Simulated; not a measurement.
```yaml
crystal:
  periodic: [false, false, false]
  atoms:
    - {symbol: C, position_ang: [-0.320444, 0.337316, -0.311032]}
    - {symbol: B, position_ang: [0.157592, -1.056183, 0.144233]}
    - {symbol: Br, position_ang: [1.616756, -1.419347, 1.288475]}
    - {symbol: H, position_ang: [-1.000841, 0.562446, 0.522784]}
    - {symbol: H, position_ang: [0.484959, 1.075969, -0.369824]}
    - {symbol: H, position_ang: [-0.870287, 0.310411, -1.253561]}
basis:
  gaussian: {orbitals: def2-TZVPP}
magnetization: {spin_polarized: true, initial_magnetization: 1}
hamiltonian: {xc: r2scan, dispersion: d4}
```

Geometry: moved along internal coordinates away from the minimum.

Describe the molecule in this file.

It has 6 atoms: 1 carbon, 3 hydrogen, 1 boron and 1 bromine (CH₃BBr). As SMILES it reads `C[B]Br`. It has no ring. It is an open-shell species. Coordination: 1 C tetrahedral; 1 B bent.

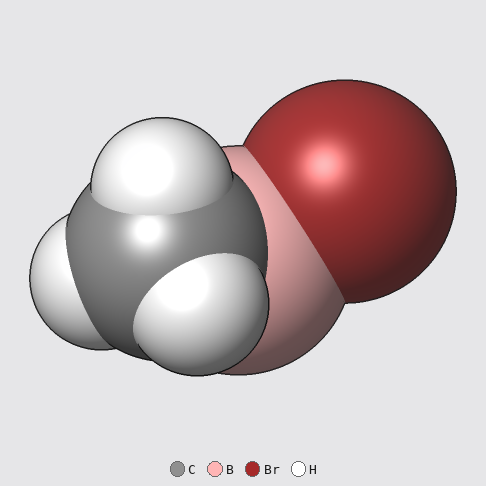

Figure made from data computed with an electronic-structure code.

Cost: the run behind this (6 atoms in its input) needed 2.1 s on 4 threads (processor not recorded). The program was a development build.
